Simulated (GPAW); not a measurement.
## Screening of a field by MoSi2P4 monolayer

Wanted: the out-of-plane polarisability of MoSi2P4 monolayer.

Main program and level: GPAW 26.7.0; GPAW, PAW setups; layer in a repeated cell with vacuum, relaxation of atoms and in-plane cell, in the first sound run; inputs show where later runs differ.

## (1) Starting point

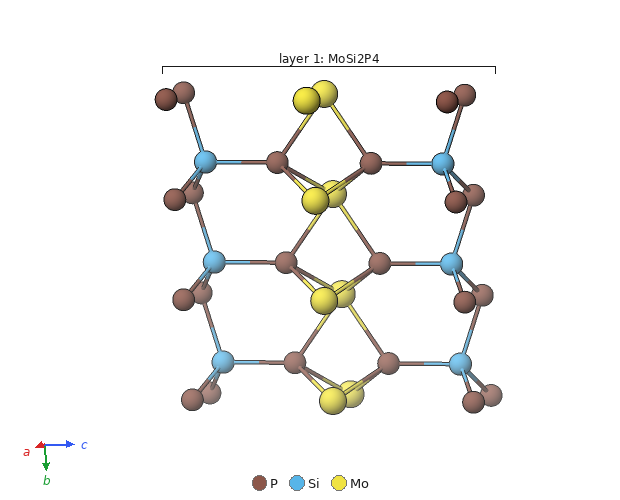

The starting structure, seen from the side, with the c axis across the page (phosphorus brown, silicon blue, molybdenum yellow). 1×3×1 cells are drawn. Bonds to atoms that aren't drawn are left out. Some periodic images of atoms are drawn too.

The cell holds 7 atoms: 4 P, 2 Si and 1 Mo. Its edges and angles: a = 3.480 Å, b = 3.480 Å, c = 24.264 Å, α = 90.0°, β = 90.0°, γ = 120.0°. Vacuum lies along c.

## (2) Relaxation

Forces are removed first; all later runs use this geometry.

run.py

```python
import json
import numpy as np
from ase import Atoms
from ase.filters import FrechetCellFilter
from ase.optimize import BFGS
from gpaw import GPAW, PW

slab = Atoms(
    ['P', 'Si', 'P', 'Mo', 'P', 'Si', 'P'],
    positions=[
        [0.00000, 0.00000, 8.00000],
        [-0.00000, 2.00918, 8.64444],
        [-0.00000, 2.00918, 10.75444],
        [0.00000, 0.00000, 12.13186],
        [-0.00000, 2.00918, 13.50929],
        [-0.00000, 2.00918, 15.61929],
        [0.00000, 0.00000, 16.26372]],
    cell=[[3.48, 0.0, 0.0], [-1.74, 3.01377, 0.0], [0.0, 0.0, 24.2637]],
    pbc=[True, True, True])

slab.calc = GPAW(mode=PW(600), xc='PBE', kpts={'size': (9, 9, 1), 'gamma': True},
                 occupations={'name': 'fermi-dirac', 'width': 0.05}, nbands='200%',
                 convergence={'density': 1e-05}, maxiter=200,
                 symmetry={'tolerance': 1e-3}, txt='slab.txt')
result = {}
# The in-plane cell is free; stress needs a cell that repeats along all three vectors
path = []
opt = BFGS(FrechetCellFilter(slab, mask=[1, 1, 0, 0, 0, 1]), maxstep=0.2)
opt.attach(lambda: path.append((slab.get_potential_energy(), slab.positions.tolist(), slab.get_forces().tolist())))
result['relaxed'] = bool(opt.run(fmax=0.02, steps=45))
result['path'] = path
result['cell'] = slab.cell.tolist()
print('in-plane lattice', slab.cell.cellpar().round(4)[[0, 1, 5]])
energy = slab.get_potential_energy()
fermi = slab.calc.get_fermi_level()
v = slab.calc.get_electrostatic_potential().mean((0, 1)) - fermi
n = slab.calc.get_pseudo_density().mean((0, 1))
L = slab.cell[2, 2]
z = np.arange(len(v)) * L / len(v)
low, high = slab.positions[:, 2].min(), slab.positions[:, 2].max()
below, above = np.interp([low - 5.8, high + 5.8], z, v)
slopes = [np.interp(x, z, np.gradient(v, z)) for x in (low - 5.8, high + 5.8)]
eps = np.array([[slab.calc.get_eigenvalues(k, s) for k in range(len(slab.calc.get_ibz_k_points()))]
                for s in range(slab.calc.get_number_of_spins())]) - fermi
top, bottom = eps[eps < 0].max(), eps[eps > 0].min()
dipole = slab.get_dipole_moment()[2]
print(f'energy {energy:.4f} eV, Fermi level {fermi:.4f} eV, dipole {dipole:.5f} e A')
print(f'potential 5.8 A off the faces, from the Fermi level: lower {below:.4f} eV, upper {above:.4f} eV')
print(f'slope of the potential there: lower {slopes[0]:.5f}, upper {slopes[1]:.5f} eV/A')
print(f'nearest levels on the mesh: {top:.4f} and {bottom:.4f} eV')
print('magnetic moment', round(slab.get_magnetic_moment(), 3))
result.update(energy=energy, fermi=fermi, dipole=dipole, below=below, above=above, slopes=slopes, edges=[top, bottom],
              z=z.tolist(), v=v.tolist(), n=n.tolist(), positions=slab.positions.tolist(),
              forces=slab.get_forces(apply_constraint=False).tolist(), moments=slab.get_magnetic_moments().tolist())
json.dump(result, open('result.json', 'w'))
```

Run with:

```
> OMP_NUM_THREADS=1 OPENBLAS_NUM_THREADS=1 python run.py
```

The log of the run:

```text
Step          Energy          fmax
BFGS:    0      -43.667949        3.684330
BFGS:    1      -44.167215        3.193834
BFGS:    2      -45.075283        1.049698
BFGS:    3      -45.146163        1.132394
BFGS:    4      -45.397549        0.911878
BFGS:    5      -45.525323        0.527076
BFGS:    6      -45.568473        0.544886
BFGS:    7      -45.583259        0.503093
BFGS:    8      -45.605353        0.400381
BFGS:    9      -45.633113        0.355731
BFGS:   10      -45.656327        0.368903
BFGS:   11      -45.664925        0.205037
BFGS:   12      -45.666561        0.068118
BFGS:   13      -45.666828        0.025726
BFGS:   14      -45.666860        0.005401
in-plane lattice [  3.4608   3.4608 120.    ]
energy -45.6669 eV, Fermi level 1.1720 eV, dipole 0.00047 e A
potential 5.8 A off the faces, from the Fermi level: lower 4.9838 eV, upper 4.9828 eV
slope of the potential there: lower 0.00038, upper 0.00031 eV/A
nearest levels on the mesh: -0.4508 and 0.4447 eV
magnetic moment 0.0
```

Wall time 20 min (1 thread of Arm Neoverse V2, shared host); peak memory 0.52 GiB.

This step gave:

- dipole along the normal: 4.75e-4 e·Å
- levels nearest the Fermi level on the mesh: -0.4508, 0.4447 eV from the Fermi level

The electrostatic potential energy of an electron (without an applied field's), less the Fermi level, planar mean oscillates, so the rows of the table below give means over windows of 1.65 Å about each position, cut where the curve ends. Its maxima inside the range that stand out by 2 % of the span (Å: eV): 8.0: -11.2, 9.6: 1.34, 11.4: -6.72, 12.9: -6.72, 14.6: 1.34, 16.3: -11.2. Its minima: 7.5: -15.1, 8.4: -13.2, 10.7: -13.2, 12.1: -18.9, 13.5: -13.2, 15.9: -13.2, 16.8: -15.1.

The electrostatic potential energy of an electron (without an applied field's), less the Fermi level, planar mean by z; means over each step:

```
z (Å)  electrostatic potential energy of an electron (without an applied field's), less the Fermi level, planar mean (eV)
 0.82                                                                                                                4.98
 2.47                                                                                                                4.98
 4.12                                                                                                                4.98
 5.77                                                                                                                4.07
 7.42                                                                                                               -9.98
 9.07                                                                                                               -4.62
10.72                                                                                                               -7.92
12.37                                                                                                               -12.4
14.02                                                                                                               -5.42
15.67                                                                                                               -8.39
17.32                                                                                                               -5.75
18.97                                                                                                                4.76
20.62                                                                                                                4.98
22.27                                                                                                                4.98
23.92                                                                                                                4.98
```

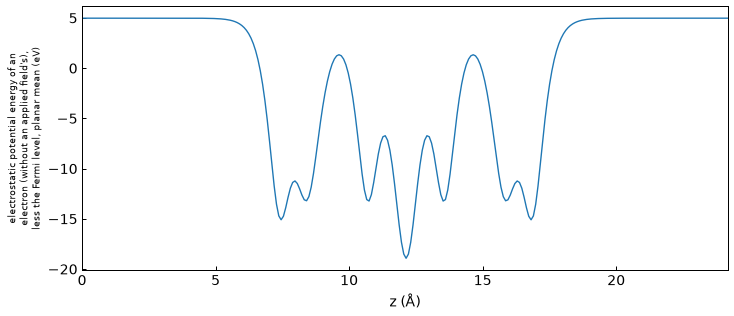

Electrostatic potential energy of an electron (without an applied field's), less the Fermi level, planar mean against z.

The pseudo valence density, planar mean oscillates, so the rows of the table below give means over windows of 2 Å about each position, cut where the curve ends. Its maxima inside the range that stand out by 2 % of the span (Å: e/Å³): 7.8: 0.427, 12.1: 1.38, 16.5: 0.427. Its minima: 9.4: 0.153, 14.9: 0.153.

Pseudo valence density, planar mean against z; means over each step:

```
z (Å)  pseudo valence density, planar mean (e/Å³)
    2                                           0
    4                                      3.5e-4
    6                                      0.0777
    8                                       0.306
   10                                       0.225
   12                                       0.753
   14                                       0.256
   16                                       0.291
   18                                       0.115
   20                                      7.6e-4
   22                                      2.2e-6
```

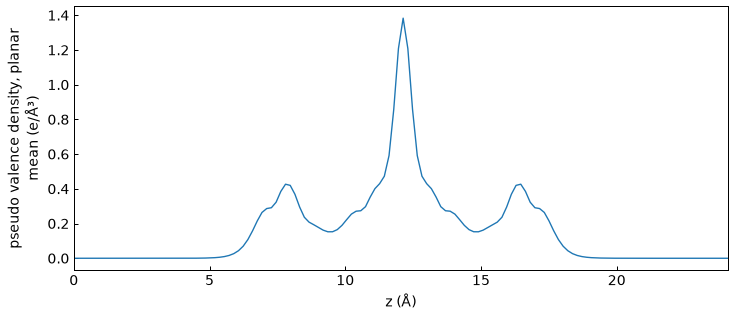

Pseudo valence density, planar mean against z.

The relaxation lowered the energy of the cell by 2.00 eV (energies extrapolated to zero smearing; the optimiser's log prints free energies). The largest force left on a free atom is 0.0054 eV/Å.

## (3) The slab's potential

With the geometry fixed, the planar mean of the potential gives the vacuum level on each side.

This step: GPAW, PAW setups; slab in vacuum (GPAW 26.7.0).

The cell differs from the one that the last finished run ended in (c 24.264 → 25.464 Å).

Changes to run.py since step 2:

```diff
@@ -3,4 +3,2 @@
 from ase import Atoms
-from ase.filters import FrechetCellFilter
-from ase.optimize import BFGS
 from gpaw import GPAW, PW
@@ -10,25 +8,18 @@
     positions=[
-        [0.00000, 0.00000, 8.00000],
-        [-0.00000, 2.00918, 8.64444],
-        [-0.00000, 2.00918, 10.75444],
-        [0.00000, 0.00000, 12.13186],
-        [-0.00000, 2.00918, 13.50929],
-        [-0.00000, 2.00918, 15.61929],
-        [0.00000, 0.00000, 16.26372]],
-    cell=[[3.48, 0.0, 0.0], [-1.74, 3.01377, 0.0], [0.0, 0.0, 24.2637]],
-    pbc=[True, True, True])
+        [0.00000, -0.00000, 8.00000],
+        [-0.00000, 1.99810, 9.03859],
+        [-0.00000, 1.99810, 11.30191],
+        [-0.00000, -0.00000, 12.73216],
+        [-0.00000, 1.99810, 14.16242],
+        [-0.00000, 1.99810, 16.42574],
+        [0.00000, -0.00000, 17.46433]],
+    cell=[[3.4608, -0.0, 0.0], [-1.7304, 2.99715, 0.0], [0.0, 0.0, 25.4643]],
+    pbc=[True, True, False])
 
-slab.calc = GPAW(mode=PW(600), xc='PBE', kpts={'size': (9, 9, 1), 'gamma': True},
+slab.calc = GPAW(mode=PW(400), xc='PBE', kpts={'size': (9, 9, 1), 'gamma': True},
                  occupations={'name': 'fermi-dirac', 'width': 0.05}, nbands='200%',
                  convergence={'density': 1e-05}, maxiter=200,
+                 poissonsolver={'dipolelayer': 'xy'},
                  symmetry={'tolerance': 1e-3}, txt='slab.txt')
 result = {}
-# The in-plane cell is free; stress needs a cell that repeats along all three vectors
-path = []
-opt = BFGS(FrechetCellFilter(slab, mask=[1, 1, 0, 0, 0, 1]), maxstep=0.2)
-opt.attach(lambda: path.append((slab.get_potential_energy(), slab.positions.tolist(), slab.get_forces().tolist())))
-result['relaxed'] = bool(opt.run(fmax=0.02, steps=45))
-result['path'] = path
-result['cell'] = slab.cell.tolist()
-print('in-plane lattice', slab.cell.cellpar().round(4)[[0, 1, 5]])
 energy = slab.get_potential_energy()
```

The log of the run:

```text
energy -45.6354 eV, Fermi level 0.8820 eV, dipole 0.00051 e A
potential 5.8 A off the faces, from the Fermi level: lower 4.9880 eV, upper 4.9787 eV
slope of the potential there: lower 0.00005, upper -0.00005 eV/A
nearest levels on the mesh: -0.4508 and 0.4447 eV
magnetic moment 0.0
```

Elapsed: 40 s, on 1 thread; peak memory 0.24 GiB.

This step gave:

```
dipole along the normal : 5.06e-4 e·Å
upper work function     : 4.979 eV
lower work function     : 4.988 eV
upper ionisation energy : 5.430 eV
```

The electrostatic potential energy of an electron (without an applied field's), less the Fermi level, planar mean oscillates, so the rows of the table below give means over windows of 1.7 Å about each position, cut where the curve ends. Its maxima inside the range that stand out by 2 % of the span (Å: eV): 8.6: -11.3, 10.2: 1.33, 11.9: -6.76, 13.6: -6.76, 15.3: 1.32, 16.9: -11.3. Its minima: 8.1: -15.1, 9.0: -13.2, 11.4: -13.2, 12.7: -18.9, 14.1: -13.2, 16.4: -13.2, 17.4: -15.1.

Electrostatic potential energy of an electron (without an applied field's), less the Fermi level, planar mean against z; means over each step:

```
z (Å)  electrostatic potential energy of an electron (without an applied field's), less the Fermi level, planar mean (eV)
 0.85                                                                                                                4.99
 2.55                                                                                                                4.99
 4.25                                                                                                                4.99
 5.95                                                                                                                4.71
 7.65                                                                                                               -6.70
 9.35                                                                                                               -7.07
11.05                                                                                                               -6.44
12.75                                                                                                               -12.2
14.45                                                                                                               -6.27
16.15                                                                                                               -7.35
17.85                                                                                                               -6.39
19.55                                                                                                                4.73
21.25                                                                                                                4.98
22.95                                                                                                                4.98
24.65                                                                                                                4.98
```

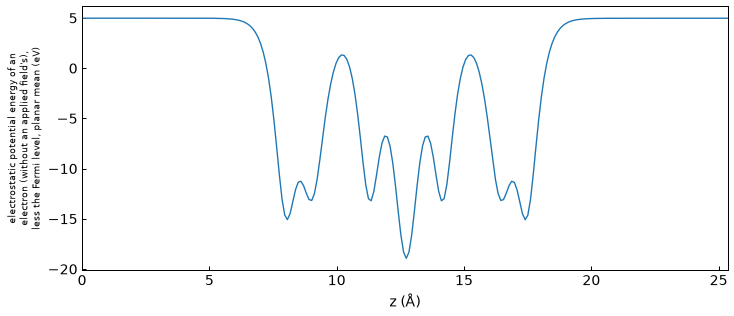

Electrostatic potential energy of an electron (without an applied field's), less the Fermi level, planar mean against z.

The pseudo valence density, planar mean oscillates, so the rows of the table below give means over windows of 2.5 Å about each position, cut where the curve ends. Its maxima inside the range that stand out by 2 % of the span (Å: e/Å³): 8.5: 0.429, 12.7: 1.38, 17.0: 0.429. Its minima: 10.0: 0.152, 15.5: 0.152.

Table of pseudo valence density, planar mean by z; means over each step:

```
z (Å)  pseudo valence density, planar mean (e/Å³)
  2.5                                           0
  5.0                                     0.00194
  7.5                                       0.223
 10.0                                       0.217
 12.5                                       0.673
 15.0                                       0.228
 17.5                                       0.269
 20.0                                     0.00740
 22.5                                      5.0e-6
```

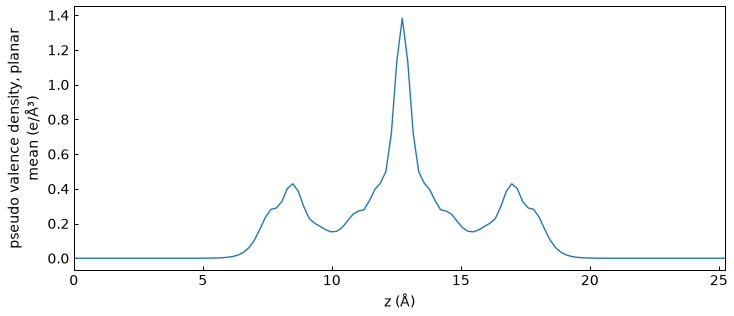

Pseudo valence density, planar mean against z.

The layer is gapped, so the Fermi level lies somewhere inside the gap, set by smearing and numerics, and these work functions are no property of the material; the band edges below the vacuum level are. The potential is flat to 4.8e-5 eV/Å where it is read, so the vacuum is wide enough.

## (4) Field on

A uniform field along the normal polarises the slab; the atoms stay fixed, so this is the electronic response alone.

Changes to run.py since step 3:

```diff
@@ -4,2 +4,3 @@
 from gpaw import GPAW, PW
+from gpaw.external import ConstantElectricField
 
@@ -22,2 +23,3 @@
                  poissonsolver={'dipolelayer': 'xy'},
+                 external=ConstantElectricField(-0.2, [0, 0, 1]),
                  symmetry={'tolerance': 1e-3}, txt='slab.txt')
```

The log of the run:

```text
energy -45.6484 eV, Fermi level 0.8806 eV, dipole -0.12952 e A
potential 5.8 A off the faces, from the Fermi level: lower 3.8564 eV, upper 6.1161 eV
slope of the potential there: lower 0.00007, upper -0.00002 eV/A
nearest levels on the mesh: -0.4509 and 0.4446 eV
magnetic moment 0.0
```

The job ended after 3 min (1 thread; peak memory 0.41 GiB).

This step gave:

* dipole along the normal: -0.1295 e·Å
* levels nearest the Fermi level on the mesh: -0.4509, 0.4446 eV from the Fermi level
* potential below the slab, the applied field's own ramp left out: 3.856 eV from the Fermi level
* potential above the slab, the applied field's own ramp left out: 6.116 eV from the Fermi level

The electrostatic potential energy of an electron (without an applied field's), less the Fermi level, planar mean oscillates, so the rows of the table below give means over windows of 1.7 Å about each position, cut where the curve ends. Its maxima inside the range that stand out by 2 % of the span (Å: eV): 8.6: -12.0, 10.2: 0.844, 11.9: -6.92, 13.6: -6.60, 15.3: 1.80, 16.9: -10.5, 22.6: 6.12. Its minima: 8.1: -16.0, 9.0: -13.9, 11.4: -13.5, 12.7: -18.9, 14.1: -12.9, 16.4: -12.5, 17.4: -14.2.

The electrostatic potential energy of an electron (without an applied field's), less the Fermi level, planar mean by z; means over each step:

```
z (Å)  electrostatic potential energy of an electron (without an applied field's), less the Fermi level, planar mean (eV)
 0.85                                                                                                                3.98
 2.55                                                                                                                3.86
 4.25                                                                                                                3.86
 5.95                                                                                                                3.59
 7.65                                                                                                               -7.65
 9.35                                                                                                               -7.71
11.05                                                                                                               -6.76
12.75                                                                                                               -12.2
14.45                                                                                                               -5.94
16.15                                                                                                               -6.71
17.85                                                                                                               -5.43
19.55                                                                                                                5.85
21.25                                                                                                                6.11
22.95                                                                                                                6.12
24.65                                                                                                                6.05
```

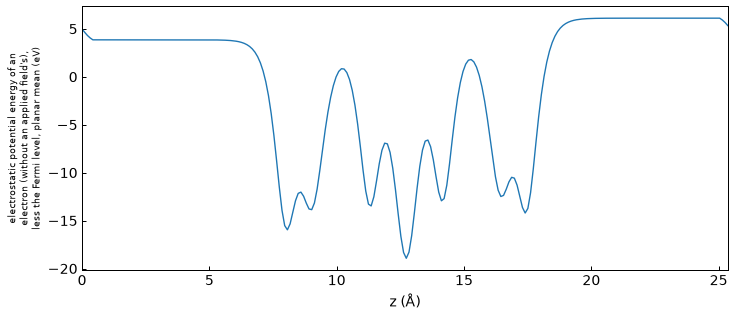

Electrostatic potential energy of an electron (without an applied field's), less the Fermi level, planar mean, plotted against z.

Force by atom:

```
atom  x (eV/Å)  y (eV/Å)  z (eV/Å)    size
  P1    0.0000    0.0001    0.0148  0.0148
 Si2    0.0000   -0.0001   -0.0346  0.0346
  P3    0.0000    0.0000   -0.0111  0.0111
 Mo4    0.0000    0.0000    0.0520  0.0520
  P5    0.0000    0.0000   -0.0085  0.0085
 Si6    0.0000   -0.0001   -0.0236  0.0236
  P7    0.0000    0.0001    0.0115  0.0115
```

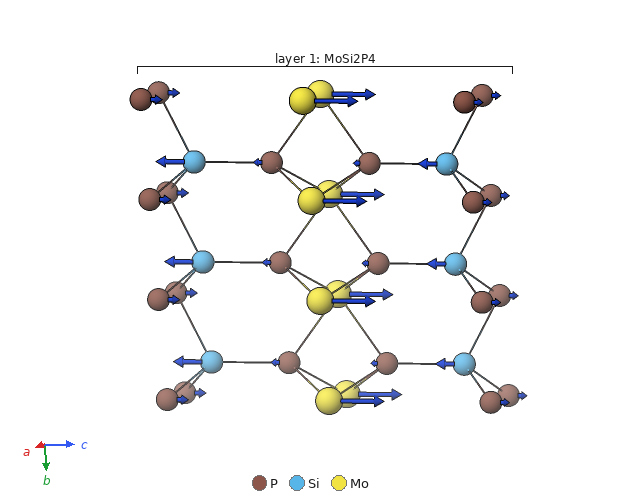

Force as arrows, the longest 0.0520 eV/Å. Bonds to atoms that aren't drawn are left out. 1×3×1 cells are drawn. Some periodic images of atoms are drawn too.

The dipole is now -0.130 e Å, against 5.1e-4 in the run without a field.

(Continued in part 2 of 2.)

[Logs are printed without paths, hosts, clocks, repeated set-up lines and the standing remarks that a program may print on its own settings, such as how far it seeks lower states.]

[Hosts, paths, dates, database ids (printed as entryN), source tags and the programs' standing remarks are cut or masked in the printed files.]
